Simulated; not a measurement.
# Two runs on Si2H3OF

System: Si2H3OF, SMILES F[Si]O[SiH3].
Method of run 1: RKS PBE0-D4/def2-TZVPP.

The geometry comes from this level: PBE0-D4/def2-TZVP. Text and figures count atoms from 1; the logs count them from 0 in places.

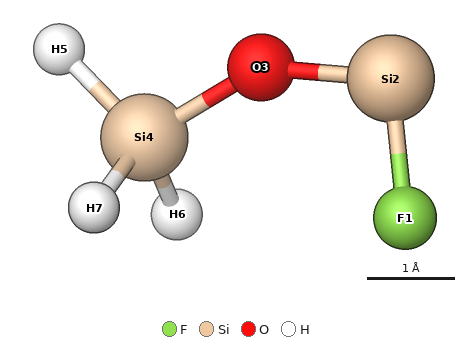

Fig. 1: The structure as given in the input (ball-and-stick view, seen at a tilt; atoms are numbered from 1 in the order of the input). Bond lengths as drawn: F–Si 1.62 Å, H–Si 1.48 Å and O–Si 1.63 to 1.66 Å.

Input file, run 1:
```yaml
crystal:
  periodic: [false, false, false]
  atoms:
    - {symbol: F, position_ang: [0.639288, -1.829497, 1.608675]}
    - {symbol: Si, position_ang: [-0.428710, -2.165511, 0.441497]}
    - {symbol: O, position_ang: [-0.538267, -0.736460, -0.334595]}
    - {symbol: Si, position_ang: [-0.025556, 0.837137, -0.406731]}
    - {symbol: H, position_ang: [-0.705066, 1.480661, -1.555506]}
    - {symbol: H, position_ang: [-0.385726, 1.537825, 0.849986]}
    - {symbol: H, position_ang: [1.444049, 0.875846, -0.603327]}
basis:
  gaussian: {orbitals: def2-TZVPP}
hamiltonian: {xc: pbe0, dispersion: d4}
output: {orbitals: {seedname: orbitals}}
```

Hardware: 2 CPU threads, shared host.

Output (run 1):
```
Functional definition: PBE0
  parameter a = 0.25
  parameter kappa = 0.804
  parameter beta = 0.06672455060314922
  exchange = (1 - a)*pbe_x(kappa = kappa, mu = beta*pi^2/3) + a*exact_x
  correlation = pbe_c(beta = beta)
1066 factors; their error is unknown
mean field evaluation 1: about -20556.2771 eV, gradient 6.2e1 eV
mean field evaluation 2: about -20540.0329 eV, gradient 1.1e2 eV
mean field evaluation 4: about -20562.0566 eV, gradient 8.5e0 eV
mean field evaluation 8: about -20562.1543 eV, gradient 3.7e-2 eV
mean field evaluation 16: about -20562.2023 eV, gradient 3.8e-5 eV
mean field -20562.20233866 eV, -755.6469983843 hartree, gradient 3.8e-5 eV, S^2 0.000000; 0 other end points of the search recorded, 0 dependent functions left out
reference -20562.20236874 eV, -755.6469994898 hartree; 24, 24 occupied and 164, 164 virtual orbitals, 1066 factors
Total energy: -20562.32968328 eV, -755.6516782130 hartree
```

The input of run 2 differs as follows (lines with − go, lines with + come):
```diff
-  gaussian: {orbitals: def2-TZVPP}
+  gaussian: {orbitals: def2-SVP}
```

Predict how the results change.

The total energy of run 2 is 274.2 kcal/mol higher, which measures the change of settings and not a stability. The HOMO goes from −7.74 to −7.62 eV. The LUMO goes from −1.72 to −1.58 eV. The basis functions go from 188 to 79.

Output (run 2):
```
Functional definition: PBE0
  parameter a = 0.25
  parameter kappa = 0.804
  parameter beta = 0.06672455060314922
  exchange = (1 - a)*pbe_x(kappa = kappa, mu = beta*pi^2/3) + a*exact_x
  correlation = pbe_c(beta = beta)
741 factors; integrals over basis functions are off by at most 1.1e-3 eV
mean field evaluation 1: about -20545.4974 eV, gradient 5.3e1 eV
mean field evaluation 2: about -20534.3055 eV, gradient 9.3e1 eV
mean field evaluation 4: about -20550.2378 eV, gradient 5.6e0 eV
mean field evaluation 8: about -20550.3122 eV, gradient 1.1e-1 eV
mean field -20550.31221041 eV, -755.2100442308 hartree, gradient 8.0e-5 eV, S^2 0.000000; 0 other end points of the search recorded, 0 dependent functions left out
reference -20550.31223689 eV, -755.2100452037 hartree; 24, 24 occupied and 55, 55 virtual orbitals, 741 factors
Total energy: -20550.43955143 eV, -755.2147239270 hartree
```

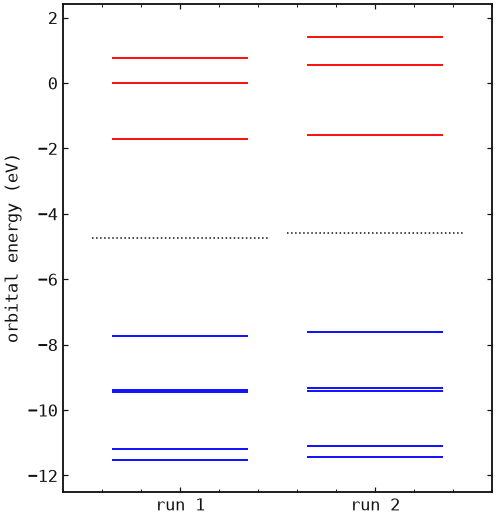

Fig. 2: The five highest filled and three lowest empty orbital energies of the two runs; the dotted lines part filled from empty levels. The HOMO–LUMO gap is 6.02 eV in run 1 and 6.05 eV in run 2.

The two runs side by side:

```tsv
quantity	run 1	run 2
outcome	converged	converged
total energy (hartree)	−755.651678	−755.214724
HOMO (eV)	−7.74	−7.62
LUMO (eV)	−1.72	−1.58
basis functions	188	79
wall time (shared host)	2.7 s	1.1 s
```
